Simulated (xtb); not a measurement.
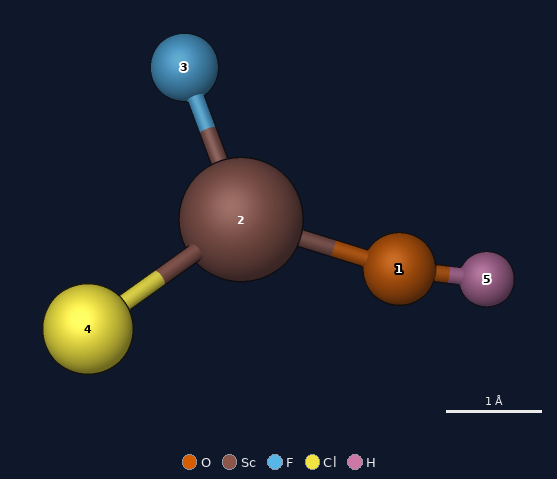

*The structure (ball-and-stick view, seen at a tilt; atoms are numbered from 1 in the order of the input). Sticks mark near contacts.*

Bond lengths as drawn: Cl–Sc 2.21 Å, F–Sc 1.77 Å, H–O 0.96 Å and O–Sc 1.77 Å.

# Frequency calculation of ScHClOF

System: ScHClOF, SMILES [OH][Sc]([F])[Cl].
Method: GFN2-xTB (xtb 6.7.1 later snapshot).

The geometry was optimised with GFN2-xTB.

## Input file (input.xyz)
```
5
start
O      0.57932     1.15149     0.35188
Sc    -0.17765    -0.38544    -0.10637
F      0.46540    -1.95047     0.42225
Cl    -1.97874    -0.68707    -1.35964
H      1.11167     1.87150     0.69178
```

Hardware: 1 thread of Arm Neoverse V1, 24 GiB of memory available, shared host.

Command:
```bash
xtb --raman --hess --chrg 0 --ptb -- input.xyz > input.out 2> xtb.err
```

## Log
```
* xtb version 6.7.1
   ID    Z sym.   atoms
    1    8 O      1
    2   21 Sc     2
    3    9 F      3
    4   17 Cl     4
    5    1 H      5

           -------------------------------------------------
          |                Calculation Setup                |
           -------------------------------------------------

          program call               : xtb --raman --hess --chrg 0 --ptb -- input.xyz
          coordinate file            : input.xyz
          omp threads                :                     1

           -------------------------------------------------
          |                 G F N 2 - x T B                 |
           -------------------------------------------------

      * Hamiltonian:
        H0-scaling (s, p, d)           1.850000    2.230000    2.230000
        zeta-weighting                 0.500000
      * Dispersion:
        s8                             2.700000
        a1                             0.520000
        a2                             5.000000
        s9                             5.000000
      * Repulsion:
        kExp                           1.500000    1.000000
        rExp                           1.000000
      * Coulomb:
        alpha                          2.000000
        third order                    shell-resolved
        anisotropic                    true
        a3                             3.000000
        a5                             4.000000
        cn-shift                       1.200000
        cn-exp                         4.000000
        max-rad                        5.000000

          ...................................................
          :                      SETUP                      :
          :.................................................:
          :  # basis functions                  29          :
          :  # atomic orbitals                  27          :
          :  # shells                           11          :
          :  # electrons                        24          :
          :  max. iterations                   250          :
          :  Hamiltonian                  GFN2-xTB          :
          :  restarted?                      false          :
          :  GBSA solvation                  false          :
          :  PC potential                    false          :
          :  electronic temp.          300.0000000     K    :
          :  accuracy                    1.0000000          :
          :  -> integral cutoff          0.2500000E+02      :
          :  -> integral neglect         0.1000000E-07      :
          :  -> SCF convergence          0.1000000E-05 Eh   :
          :  -> wf. convergence          0.1000000E-03 e    :
          :  Broyden damping             0.4000000          :
          :  net charge                          0          :
          :  unpaired electrons                  0          :
          ...................................................

 iter      E             dE          RMSdq      gap      omega  full diag
   1    -14.9028727 -0.149029E+02  0.128E+01    1.15       0.0  T
   2    -15.0637833 -0.160911E+00  0.908E+00    3.68       1.0  T
   3    -15.0864789 -0.226956E-01  0.551E+00    2.57       1.0  T
   4    -15.0830671  0.341181E-02  0.150E+00    2.38       1.0  T
   5    -15.0874951 -0.442797E-02  0.447E-01    2.65       1.0  T
   6    -15.0875179 -0.228079E-04  0.253E-01    2.71       1.0  T
   7    -15.0875880 -0.701571E-04  0.125E-01    2.71       1.0  T
   8    -15.0876160 -0.279281E-04  0.546E-02    2.70       1.0  T
   9    -15.0876165 -0.577654E-06  0.490E-02    2.70       1.0  T
  10    -15.0876189 -0.242061E-05  0.836E-03    2.70       5.3  T
  11    -15.0876190 -0.420073E-07  0.322E-03    2.70      13.9  T
  12    -15.0876190 -0.117501E-07  0.874E-04    2.70      51.2  T
  13    -15.0876190 -0.283240E-10  0.110E-03    2.70      40.5  T
  14    -15.0876190 -0.103586E-08  0.257E-04    2.70     173.9  T

   *** convergence criteria satisfied after 14 iterations ***

         #    Occupation            Energy/Eh            Energy/eV
      -------------------------------------------------------------
         1        2.0000           -1.0831893             -29.4751
       ...           ...                  ...                  ...
         6        2.0000           -0.5089409             -13.8490
         7        2.0000           -0.5038071             -13.7093
         8        2.0000           -0.4781454             -13.0110
         9        2.0000           -0.4725318             -12.8582
        10        2.0000           -0.4647485             -12.6464
        11        2.0000           -0.4485510             -12.2057
        12        2.0000           -0.4472472             -12.1702 (HOMO)
        13                         -0.3481813              -9.4745 (LUMO)
        14                         -0.3449121              -9.3855
        15                         -0.3417095              -9.2984
        16                         -0.3376357              -9.1875
        17                         -0.3299031              -8.9771
       ...                                ...                  ...
        27                          0.5657382              15.3945
      -------------------------------------------------------------
                  HL-Gap            0.0990658 Eh            2.6957 eV
             Fermi-level           -0.3977142 Eh          -10.8224 eV

 SCC (total)                   0 d,  0 h,  0 min,  0.004 sec
 SCC setup                      ...        0 min,  0.000 sec (  1.553%)
 Dispersion                     ...        0 min,  0.000 sec (  0.507%)
 classical contributions        ...        0 min,  0.000 sec (  0.134%)
 integral evaluation            ...        0 min,  0.001 sec ( 13.721%)
 iterations                     ...        0 min,  0.002 sec ( 62.997%)
 molecular gradient             ...        0 min,  0.001 sec ( 19.497%)
 printout                       ...        0 min,  0.000 sec (  1.259%)

         :::::::::::::::::::::::::::::::::::::::::::::::::::::
         ::                     SUMMARY                     ::
         :::::::::::::::::::::::::::::::::::::::::::::::::::::
         :: total energy             -15.034033481863 Eh    ::
         :: gradient norm              0.000021854044 Eh/a0 ::
         :: HOMO-LUMO gap              2.695717912774 eV    ::
         ::.................................................::
         :: SCC energy               -15.087618033696 Eh    ::
         :: -> isotropic ES            0.129165414146 Eh    ::
         :: -> anisotropic ES          0.002297683164 Eh    ::
         :: -> anisotropic XC         -0.008820412666 Eh    ::
         :: -> dispersion             -0.002478573719 Eh    ::
         :: repulsion energy           0.053584551833 Eh    ::
         :: add. restraining           0.000000000000 Eh    ::
         :: total charge              -0.000000000000 e     ::
         :::::::::::::::::::::::::::::::::::::::::::::::::::::

           -------------------------------------------------
          |                Numerical Hessian                |
           -------------------------------------------------
step length          :   0.00500
SCC accuracy         :   0.30000
Hessian scale factor :   1.00000
frozen atoms in %    :   0.00000    0
RMS gradient         :   0.00002
estimated CPU  time      0.00 min
Hessian matrix computed using GFN2-xTB.

           -------------------------------------------------
          |                      P T B                      |
           -------------------------------------------------

                              @@@ @

Calculating vibrational intensities using PTB ...
estimated CPU  time      0.01 min
... done.

writing file <hessian>, containing the non-mass-weighted Hessian matrix in atomic units (Eₕ/Bohr²).

 projected vibrational frequencies (cm⁻¹)
eigval :       -0.00    -0.00    -0.00    -0.00     0.00     0.00
eigval :       86.25    91.41   119.02   316.98   358.76   455.54
eigval :      530.88   619.64  3671.56
           -------------------------------------------------
          |                Property Printout                |
           -------------------------------------------------

    * Orbital Energies and Occupations

         #    Occupation            Energy/Eh            Energy/eV
      -------------------------------------------------------------
         1        2.0000           -1.0831893             -29.4751
         2        2.0000           -0.8362965             -22.7568
         3        2.0000           -0.7283777             -19.8202
         4        2.0000           -0.5800494             -15.7839
         5        2.0000           -0.5153218             -14.0226
         6        2.0000           -0.5089423             -13.8490
         7        2.0000           -0.5038087             -13.7093
         8        2.0000           -0.4781457             -13.0110
         9        2.0000           -0.4725318             -12.8582
        10        2.0000           -0.4647484             -12.6464
        11        2.0000           -0.4485508             -12.2057
        12        2.0000           -0.4472470             -12.1702 (HOMO)
        13                         -0.3481805              -9.4745 (LUMO)
        14                         -0.3449112              -9.3855
        15                         -0.3417086              -9.2984
        16                         -0.3376348              -9.1875
        17                         -0.3299023              -8.9771
        18                         -0.1177565              -3.2043
        19                         -0.0906542              -2.4668
        20                          0.0278295               0.7573
        21                          0.0281472               0.7659
        22                          0.0282625               0.7691
        23                          0.0303709               0.8264
       ...                                ...                  ...
        27                          0.5657389              15.3945
      -------------------------------------------------------------
                  HL-Gap            0.0990664 Eh            2.6957 eV
             Fermi-level           -0.3977138 Eh          -10.8223 eV

     #   Z          covCN         q      C6AA      α(0)
     1   8          1.511    -0.621    25.783     6.848
Molecule has the following symmetry elements: (sigma)
It seems to be the Cs point group
     2  21          2.094     1.024   209.565    31.830
     3   9          0.644    -0.426    13.886     4.398
     4  17          0.738    -0.314   108.980    15.968
     5   1          0.811     0.337     0.618     1.235

 Mol. C6AA /au·bohr⁶  :       1134.668637
 Mol. C8AA /au·bohr⁸  :      72035.239096
 Mol. α(0) /au        :         60.279126

Wiberg/Mayer (AO) data.
largest (>0.10) Wiberg bond orders for each atom

 ---------------------------------------------------------------------------
     #   Z sym  total        # sym  WBO       # sym  WBO       # sym  WBO
 ---------------------------------------------------------------------------
     1   8      2.062 --     2      1.085     5      0.863
     2  21      3.047 --     1      1.085     4      1.057     3      0.886
     3   9      0.980 --     2      0.886
     4  17      1.180 --     2      1.057
     5   1      0.886 --     1      0.863
 ---------------------------------------------------------------------------

Topologies differ in total number of bonds
Writing topology from bond orders to xtbtopo.mol

molecular dipole:
                 x           y           z       tot (Debye)
 q only:        0.486       1.075       0.290
   full:        0.837       1.221       0.530       3.996
molecular quadrupole (traceless):
                xx          xy          yy          xz          yz          zz
 q only:       -0.615       1.698      -1.565      -4.165       1.523       2.179
  q+dip:       -2.074       1.728      -0.084      -6.175       1.540       2.158
   full:       -2.003       1.660      -1.612      -8.115       1.704       3.615

           -------------------------------------------------
          |               Frequency Printout                |
           -------------------------------------------------
 projected vibrational frequencies (cm⁻¹)
eigval :       -0.00    -0.00    -0.00    -0.00     0.00     0.00
eigval :       86.25    91.41   119.02   316.98   358.76   455.54
eigval :      530.88   619.64  3671.56
 reduced masses (amu)
    1:      7.93    2:     12.01    3:     35.02    4:     24.66    5:     23.61    6:     20.86
    7:      5.25    8:     17.61    9:     11.84   10:      1.36   11:     13.40   12:      1.12
   13:     18.61   14:     12.79   15:      1.07
 IR intensities (km·mol⁻¹)
    1:      2.32    2:      1.36    3:      0.22    4:      0.03    5:      0.01    6:      0.19
    7:      1.30    8:    106.76    9:     10.64   10:    131.38   11:    136.18   12:    147.89
   13:    204.11   14:    265.54   15:    198.98
 Raman intensities (Ä⁴*amu⁻¹)
    1:      0.80    2:      0.30    3:      0.21    4:      0.01    5:      0.09    6:      0.26
    7:      0.66    8:      0.02    9:      0.46   10:      2.06   11:      3.61   12:      2.91
   13:      0.48   14:      0.06   15:     67.15
 output can be read by thermo (or use thermo option).
 writing <g98.out> molden fake output.
 recommended (thermochemical) frequency scaling factor: 1.0
           -------------------------------------------------
          |             Thermodynamic Functions             |
           -------------------------------------------------

cs  symmetry found (for desy threshold:  0.10E+00) used in thermo

          ...................................................
          :                      SETUP                      :
          :.................................................:
          :  # frequencies                           9      :
          :  # imaginary freq.                       0      :
          :  linear?                             false      :
          :  only rotor calc.                    false      :
          :  symmetry                               cs      :
          :  rotational number                       1      :
          :  scaling factor                  1.0000000      :
          :  rotor cutoff                   50.0000000 cm⁻¹ :
          :  imag. cutoff                  -20.0000000 cm⁻¹ :
          :.................................................:

    mode    ω/cm⁻¹     T·S(HO)/kcal·mol⁻¹    T·S(FR)/kcal·mol⁻¹   T·S(vib)
   ------------------------------------------------------------------------
       1     86.25    -1.11611 ( 89.85%)    -0.89472 ( 10.15%)    -1.09364
       2     91.41    -1.08216 ( 91.79%)    -0.87750 (  8.21%)    -1.06534
       3    119.02    -0.92910 ( 96.98%)    -0.79940 (  3.02%)    -0.92519
   ------------------------------------------------------------------------

   temp. (K)  partition function   enthalpy   heat capacity  entropy
                                   cal/mol     cal/K/mol   cal/K/mol   J/K/mol
 298.15  VIB   37.5                 2242.236     12.361     14.580
         ROT  0.160E+06              888.727      2.981     26.788
         INT  0.599E+07             3130.963     15.341     41.368
         TR   0.384E+26             1481.212      4.968     40.171
         TOT                        4612.1756    20.3095    81.5391   341.1594

       T/K    H(0)-H(T)+PV         H(T)/Eh          T*S/Eh         G(T)/Eh
   ------------------------------------------------------------------------
    298.15    0.734997E-02    0.215886E-01    0.387418E-01   -0.171532E-01
   ------------------------------------------------------------------------

         :::::::::::::::::::::::::::::::::::::::::::::::::::::
         ::                  THERMODYNAMIC                  ::
         :::::::::::::::::::::::::::::::::::::::::::::::::::::
         :: total free energy         -15.051186703358 Eh   ::
         ::.................................................::
         :: total energy              -15.034033481897 Eh   ::
         :: zero point energy           0.014238644355 Eh   ::
         :: G(RRHO) w/o ZPVE           -0.031391865816 Eh   ::
         :: G(RRHO) contrib.           -0.017153221461 Eh   ::
         :::::::::::::::::::::::::::::::::::::::::::::::::::::

           -------------------------------------------------
          | TOTAL ENERGY              -15.034033481897 Eh   |
          | TOTAL ENTHALPY            -15.012444867903 Eh   |
          | TOTAL FREE ENERGY         -15.051186703358 Eh   |
          | GRADIENT NORM               0.000021271757 Eh/α |
          | HOMO-LUMO GAP               2.695735012119 eV   |
           -------------------------------------------------

------------------------------------------------------------------------
------------------------------------------------------------------------
 total:
 *  cpu-time:     0 d,  0 h,  0 min,  0.595 sec
 * ratio c/w:     1.000 speedup
 SCF:
 *  cpu-time:     0 d,  0 h,  0 min,  0.004 sec
 * ratio c/w:     0.999 speedup
 analytical hessian:
 *  cpu-time:     0 d,  0 h,  0 min,  0.583 sec
 * ratio c/w:     1.000 speedup
```

## File vibspectrum
```
$vibrational spectrum
#  mode     symmetry     wave number   IR intensity   Raman activity   Raman scatt. cross-section   selection rules
#                           (cm⁻¹)      (km*mol⁻¹)      (Å⁴*amu⁻¹)             (Å²*sr⁻¹)              IR     RAMAN
     1                      -0.00         0.00000         0.00000             0.00000E+00              -       -
     2                      -0.00         0.00000         0.00000             0.00000E+00              -       -
     3                      -0.00         0.00000         0.00000             0.00000E+00              -       -
     4                      -0.00         0.00000         0.00000             0.00000E+00              -       -
     5                       0.00         0.00000         0.00000             0.00000E+00              -       -
     6                       0.00         0.00000         0.00000             0.00000E+00              -       -
     7        a             86.25         1.30178         0.66020             0.18399E-13             YES     YES
     8        a             91.41       106.75832         0.02481             0.62186E-15             YES     YES
     9        a            119.02        10.63987         0.46389             0.72503E-14             YES     YES
    10        a            316.98       131.37858         2.05605             0.64579E-14             YES     YES
    11        a            358.76       136.18496         3.60821             0.94493E-14             YES     YES
    12        a            455.54       147.88699         2.91172             0.54469E-14             YES     YES
    13        a            530.88       204.11223         0.47743             0.72663E-15             YES     YES
    14        a            619.64       265.53751         0.06059             0.75344E-16             YES     YES
    15        a           3671.56       198.97558        67.15444             0.65937E-14             YES     YES
$end
```

## Standard error
```
normal termination of xtb
```

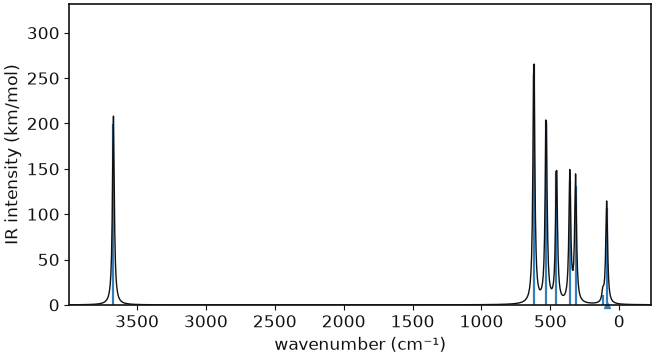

*Harmonic infrared spectrum, unscaled: sticks (degenerate modes added up, dark ones marked on the axis) with a Lorentzian envelope of 16 cm⁻¹ full width, scaled to the tallest stick.*

9 modes from 86 to 3672 cm⁻¹, none imaginary. The strongest line is at 620 cm⁻¹ (266 km/mol). All modes, in cm⁻¹ (km/mol): 86 (1.3), 91 (107), 119 (10.6), 317 (131), 359 (136), 456 (148), 531 (204), 620 (266), 3672 (199).

## Key numbers

| quantity | value |
| --- | --- |
| outcome | converged |
| electrons treated | 24 |
| total energy | −15.034033 hartree |
| dispersion energy | −0.002479 hartree |
| basis functions | 29 |
| HOMO | −12.17 eV |
| LUMO | −9.47 eV |
| zero-point energy | 0.014239 hartree |
| dipole moment | 4.00 D |
| wavenumbers, lowest and highest | 86 and 3672 cm⁻¹ |
| wall time | 0.61 s |
| peak memory | 0.076 GiB |
